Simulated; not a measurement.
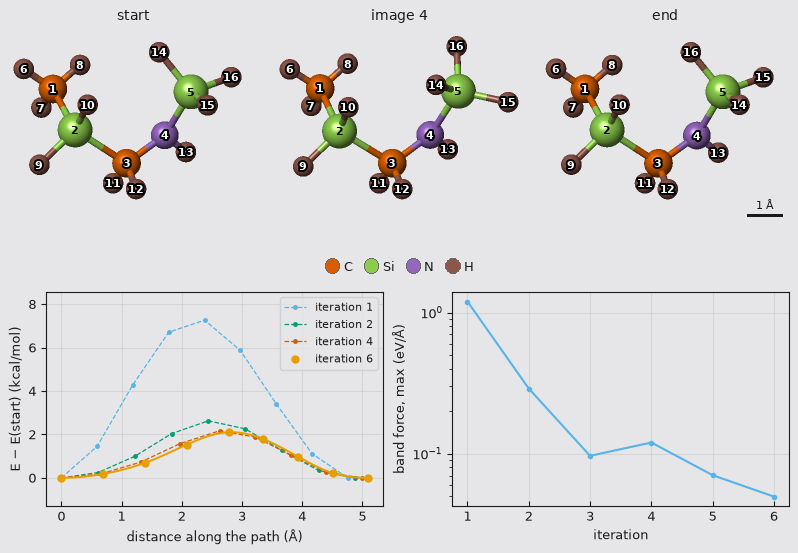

A search for the minimum-energy path of C2H11NSi2 by the nudged elastic band. Images are numbered from 0 (start) to 8 (end). The plot follows the band through its iterations. A ball-and-stick model, seen face on.

These are results of RKS PBE0/def2-SVP, not measurements.

The input:
```yaml
crystal:
  periodic: [false, false, false]
  atoms:
    - { symbol: C, position_ang: [-0.655125, -2.141207, -0.073885] }
    - { symbol: Si, position_ang: [0.92527, -1.132215, -0.170345] }
    - { symbol: C, position_ang: [0.637119, 0.518635, -1.070139] }
    - { symbol: "N", position_ang: [-0.392542, 1.363934, -0.492539] }
    - { symbol: Si, position_ang: [-0.506884, 1.848906, 1.171285] }
    - { symbol: H, position_ang: [-0.496862, -3.082681, 0.473843] }
    - { symbol: H, position_ang: [-1.020853, -2.388794, -1.082597] }
    - { symbol: H, position_ang: [-1.441124, -1.568781, 0.441781] }
    - { symbol: H, position_ang: [1.981049, -1.860922, -0.944308] }
    - { symbol: H, position_ang: [1.465983, -0.879797, 1.204386] }
    - { symbol: H, position_ang: [0.343033, 0.228819, -2.096021] }
    - { symbol: H, position_ang: [1.620115, 1.025872, -1.179188] }
    - { symbol: H, position_ang: [-0.765117, 2.041279, -1.15034] }
    - { symbol: H, position_ang: [-0.804553, 0.674538, 2.04867] }
    - { symbol: H, position_ang: [0.723674, 2.505504, 1.729112] }
    - { symbol: H, position_ang: [-1.636184, 2.82421, 1.234485] }
basis:
  gaussian: { orbitals: def2-SVP }
hamiltonian:
  xc: pbe0
neb:
  order_check: false
  images: 7
  f_tol: 0.05
  max_iterations: 6
  initial_path: idpp
  final_atoms:
    - { symbol: C, position_ang: [-0.82898658, -2.07427138, -0.16214912] }
    - { symbol: Si, position_ang: [0.83411504, -1.20310046, -0.14012656] }
    - { symbol: C, position_ang: [0.74637948, 0.48183428, -1.01850265] }
    - { symbol: "N", position_ang: [-0.23702173, 1.40720455, -0.48453235] }
    - { symbol: Si, position_ang: [-0.42393387, 1.86093435, 1.18162848] }
    - { symbol: H, position_ang: [-0.78666299, -3.03298254, 0.37701338] }
    - { symbol: H, position_ang: [-1.14821265, -2.27663896, -1.19642791] }
    - { symbol: H, position_ang: [-1.59581346, -1.44371903, 0.31304406] }
    - { symbol: H, position_ang: [1.8689453, -2.00632431, -0.8671458] }
    - { symbol: H, position_ang: [1.31054818, -1.02525863, 1.26972875] }
    - { symbol: H, position_ang: [0.49185594, 0.23661535, -2.06655303] }
    - { symbol: H, position_ang: [1.775745, 0.89961531, -1.05694565] }
    - { symbol: H, position_ang: [-0.49684564, 2.13308752, -1.14468868] }
    - { symbol: H, position_ang: [0.81546438, 2.39491534, 1.84272053] }
    - { symbol: H, position_ang: [-1.4661353, 2.93089296, 1.19753798] }
    - { symbol: H, position_ang: [-0.88244209, 0.69449566, 1.99959857] }
```

Launched with:
```bash
dft run input.yaml --threads 2 --pin off --max-ram 3072MiB --backend cpu --events-out ev --progress --plain --runs-dir out
```

### Judge this run.

The run is converged, with reservations. The band converged in 6 iterations. The largest component of the band force went from 1.2 to 0.05 eV/Å. The climbing image converged on the top of the path. Its curvatures weren't checked. The iteration limit was low. The first iteration put the highest image at 7.26 kcal/mol. The two ends have the same energy, and the highest point, image 4, lies 2.10 kcal/mol above the start.

Cost: 3.3 min on 2 threads of Arm Neoverse V2, with other jobs on the host, peak memory 0.35 GiB.
